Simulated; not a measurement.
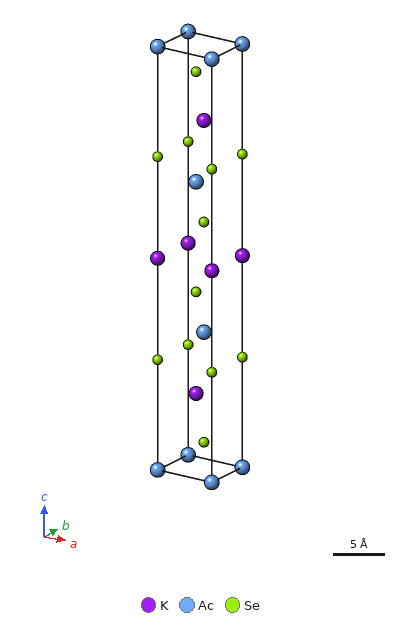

*The structure (ball-and-stick view of the cell 3 times as large as that of the calculation, set on its symmetry axes, seen slightly off an axis).*

Single-point calculation of KAcSe2

System: KAcSe2 (R-3m, 4 atoms in the cell).
Method: DFT, PBEsol, plane waves, PAW.

The structure was built on a prototype by a generator; it need not be a known phase. The run did not end well.

### Input
```yaml
crystal:
  lattice:
    - [4.27327768, 2.46717802, 14.30144112]
    - [-4.27327768, 2.46717802, 14.30144112]
    - [0.0, -4.93435603, 14.30144112]
  atoms:
    - { symbol: K, position: [0.5, 0.5, 0.5] }
    - { symbol: Ac, position: [0.0, 0.0, 0.0] }
    - { symbol: Se, position: [0.2601013136, 0.2601013136, 0.2601013136] }
    - { symbol: Se, position: [0.7398986864, 0.7398986864, 0.7398986864] }
basis:
  ecutwfc: 600
  ecutrho_ratio: 5
kpoints:
  mp_grid: { grid: [6, 6, 6] }
hamiltonian:
  xc: pbesol
scf:
  occupations: { method: gaussian, width: 0.05 }
  max_iter: 80
output:
  forces: true
  stress: true
```

Launched with:
```bash
dft run input.yaml --threads 4 --pin off --max-ram 4096MiB --backend cpu --events-out ev --progress --plain --runs-dir out
```

### Log
```
basis.fft_grid_basis auto: the FFT boxes are laid along the combinations [[1, 0, -1], [0, 1, -1], [0, 0, 1]] of the cell's own vectors, 8.547, 8.547 and 15.129 Å long. The dense box has 80×80×144 points. Along the cell's own vectors, as sized, it would have 144×144×144, 3.24 times as many. Of the 12 symmetry operations that the crystal satisfies within crystal.symmetry.tolerance (time reversal apart; of a slab, those that keep its plane) the dense box along the cell's own vectors carries 12, and the one as laid loses 8 of those. basis.fft_grid_basis: typed keeps the cell's own vectors: state it where this run's energies or levels are differenced outside the engine with another run's, or held beside a run that keeps those vectors.
Engine: dft, aarch64-unknown-linux-gnu
Pseudopotentials: kind: paw
Pseudopotential: K, paw, valence charge 9, recommended cutoff 420 eV (normal), K.paw
Pseudopotential: Ac, paw, valence charge 21, recommended cutoff 590 eV (normal), Ac.paw
Pseudopotential: Se, paw, valence charge 16, recommended cutoff 420 eV (normal), Se.paw
Functional definition: PBEsol
  exchange = pbesol_x
  correlation = pbesol_c
Crystal: 4 atoms, lattice volume = 904.675 Å³
Basis set: ecut = 600 eV, 30183 PW (Γ), FFT grids on a1−a3, a2−a3, a3, exchange–correlation on 160×160×288 points (8 copies of the dense FFT grid, shifted against one another)
Bands: 36, of which v1, the nominal top of the filled ones, is band 31 counted from 1 (30 counted from 0)
Symmetry: 12 space group operations
Space group: R-3m (ITA 166), of the structure as read, at distance tolerance 9.7e-5 Å
k-points: 32 of 216
Non-local potential: K, projectors of the file, l = 0: 3, l = 1: 2, l = 2: 2
Non-local potential: Ac, projectors of the file, l = 0: 3, l = 1: 3, l = 2: 3, l = 3: 3
Non-local potential: Se, projectors of the file, l = 0: 2, l = 1: 2, l = 2: 3, l = 3: 1
PAW form: soft (Blöchl's): semilocal exchange-correlation on the pseudo side does not see the compensation charge
PAW frozen core: K, regenerated for the run's functional, and the local potential with it (the file was generated under x = pbe(κ = 0.804, μ = 0.2195149727645171), c = pbe(β = 0.06672455060314922))
PAW frozen core: Ac, regenerated for the run's functional, and the local potential with it (the file was generated under x = pbe(κ = 0.804, μ = 0.2195149727645171), c = pbe(β = 0.06672455060314922))
PAW frozen core: Se, regenerated for the run's functional, and the local potential with it (the file was generated under x = pbe(κ = 0.804, μ = 0.2195149727645171), c = pbe(β = 0.06672455060314922))
PAW one-centre angular grid: K, 110 points (default); XC on 64 Gauss nodes
PAW one-centre angular grid: Ac, 590 points (default); XC on 64 Gauss nodes
PAW one-centre angular grid: Se, 590 points (default); XC on 64 Gauss nodes
Initial density: superposition of atomic densities (chi_scale 0.1, normalization cell), built separately for each of the 4 bonded fragments (scf.initial_density.interfragment_charge_transfer: auto; true builds it for the cell as a whole; a typed value also counts as a typed key of the start: scf.initial_density.chi_scale says what that changes, if anything)
Initial wavefunctions: pseudopotential atomic-orbital guess
Functional: x = pbesol(κ = 0.804, μ = 0.12345679012345678), c = pbesol(β = 0.046)
SCF iter   1: F=—  HF=-28223.501501 eV  |F-HF|=—  |Δ(HF+E_count)|=         —  Δρ=2.50e-2  dr2=3.51e1  ethr=3.10e-3  ⟨swp⟩=6.5  Hψ=3973  notcnv=0
preconditioner: auto → Resta (q_TF=auto, 1.745 Å⁻¹)  ε∞=2.2  [insulator: Δε(μ)=2.497 eV  Ē_g=3.934 eV  σ=0.050 eV  W_gap=1.00  n_scr=90 (ndim 8)  ℏωp=4.3 eV  f_vac=0.570  D(μ)=0.00/eV (n_scr^D=0)  ε∞_Penn≈2.2]
SCF iter   2: F=—  HF=-28227.448991 eV  |F-HF|=—  |Δ(HF+E_count)|=    3.95e0  Δρ=7.36e-2  dr2=3.55e2  ethr=3.10e-3  ⟨swp⟩=8.0  Hψ=3742  notcnv=0  defer=35  recentre
SCF iter   3: F=—  HF=-28220.073055 eV  |F-HF|=—  |Δ(HF+E_count)|=    7.38e0  Δρ=2.02e-2  dr2=2.72e1  ethr=3.10e-3  ⟨swp⟩=5.2  Hψ=4049  notcnv=0  defer=32
SCF iter   4: F=—  HF=-28216.490192 eV  |F-HF|=—  |Δ(HF+E_count)|=    3.58e0  Δρ=1.44e-2  dr2=1.62e1  ethr=3.10e-3  ⟨swp⟩=3.8  Hψ=1902  notcnv=0  defer=32
SCF iter   5: F=—  HF=-28216.216079 eV  |F-HF|=—  |Δ(HF+E_count)|=   2.74e-1  Δρ=5.63e-2  dr2=2.19e2  ethr=3.10e-3  ⟨swp⟩=4.9  Hψ=3544  notcnv=0  defer=1  recentre
SCF iter   6: F=—  HF=-28215.199168 eV  |F-HF|=—  |Δ(HF+E_count)|=    1.02e0  Δρ=1.17e-2  dr2=7.83e0  ethr=3.10e-3  ⟨swp⟩=3.1  Hψ=1922  notcnv=0
SCF iter   7: F=—  HF=-28214.627992 eV  |F-HF|=—  |Δ(HF+E_count)|=   5.71e-1  Δρ=6.98e-3  dr2=2.56e0  ethr=3.10e-3  ⟨swp⟩=3.0  Hψ=1867  notcnv=0
SCF iter   8: F=—  HF=-28214.547575 eV  |F-HF|=—  |Δ(HF+E_count)|=   8.04e-2  Δρ=2.91e-3  dr2=3.41e-1  ethr=3.10e-3  ⟨swp⟩=1.6  Hψ=1533  notcnv=0
SCF iter   9: F=—  HF=-28214.542778 eV  |F-HF|=—  |Δ(HF+E_count)|=   4.80e-3  Δρ=3.25e-3  dr2=2.74e-1  ethr=5.50e-4  ⟨swp⟩=2.5  Hψ=1304  notcnv=0
SCF iter  10: F=—  HF=-28214.529964 eV  |F-HF|=—  |Δ(HF+E_count)|=   1.28e-2  Δρ=1.73e-3  dr2=1.84e-1  ethr=4.41e-4  ⟨swp⟩=2.4  Hψ=1296  notcnv=0
SCF iter  11: F=—  HF=-28214.514685 eV  |F-HF|=—  |Δ(HF+E_count)|=   1.53e-2  Δρ=6.29e-4  dr2=2.61e-2  ethr=2.96e-4  ⟨swp⟩=2.0  Hψ=1190  notcnv=0
SCF iter  12: F=—  HF=-28214.512681 eV  |F-HF|=—  |Δ(HF+E_count)|=   2.00e-3  Δρ=1.04e-4  dr2=5.39e-4  ethr=4.20e-5  ⟨swp⟩=2.0  Hψ=1207  notcnv=0
SCF iter  13: F=—  HF=-28214.512682 eV  |F-HF|=—  |Δ(HF+E_count)|=   8.52e-7  Δρ=5.21e-5  dr2=5.67e-5  ethr=8.69e-7  ⟨swp⟩=2.7  Hψ=1636  notcnv=0
SCF iter  14: F=—  HF=-28214.512680 eV  |F-HF|=—  |Δ(HF+E_count)|=   1.50e-6  Δρ=1.43e-5  dr2=9.33e-6  ethr=9.14e-8  ⟨swp⟩=2.4  Hψ=1637  notcnv=0
```

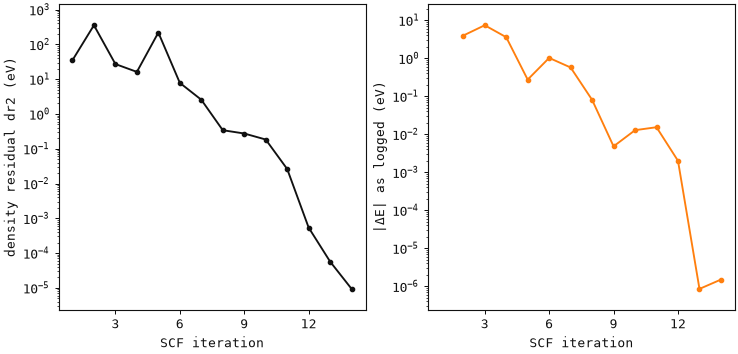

*Convergence of the self-consistent field: density residual dr2 and size of the energy change against the SCF iteration.*

The run ended after 14 iterations.

### Outcome

```tsv
quantity	value
outcome	stopped at the time limit
space group (tolerance 0.01 Å)	R-3m (166)
hardware	4 threads of Arm Neoverse V1, 24 GiB of memory available, shared host
wall time	43 s (CPU time 2.7 min)
peak memory	3.2 GiB
```

### What went wrong

The input was spoiled on purpose: a lattice typed in bohr (`crystal.lattice`). Numbers in bohr are read as ångström, so the cell is 1.89 times too large and the atoms hardly bond. The run was cut off by its time limit, so the output is incomplete.
